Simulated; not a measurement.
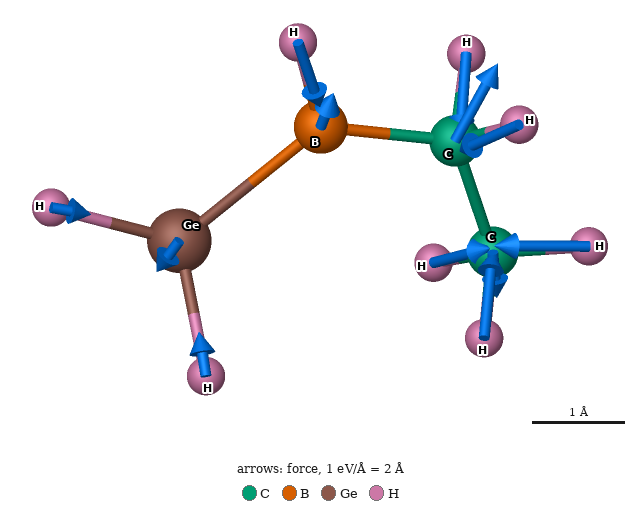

Starting geometry of C2H9BGe with the computed forces as blue arrows. The picture is a ball-and-stick view, seen at a tilt.

The start comes from PBE-D4/def2-SVP.

The calculation used an electronic-structure code, RKS PBE0-D4/def2-TZVP. Set-up: force threshold 0.005 eV/Å; at most 150 steps.

### What follows when this structure is relaxed?

It isn't relaxed: the largest force vector, on H atoms, is 0.55 eV/Å. The final displacements follow the starting forces only in part (cosine between the two patterns 0.62). Over 6 geometry steps the energy falls by 3.99 kJ/mol. The largest force component goes from 0.48 to 0.0028 eV/Å. The largest move after the best rigid fit is that of an H atom, 0.034 Å. By element the largest moves are H 0.034 Å, C 0.019 Å, Ge 0.016 Å, B 0.011 Å. Some distances before and after: B–H 1.221 → 1.199 Å, C–H 1.126 → 1.107 Å, C–H 1.110 → 1.093 Å, Ge–H 1.560 → 1.544 Å. Cost: 28 s on 4 threads of Arm Neoverse V1, with other jobs on the host.
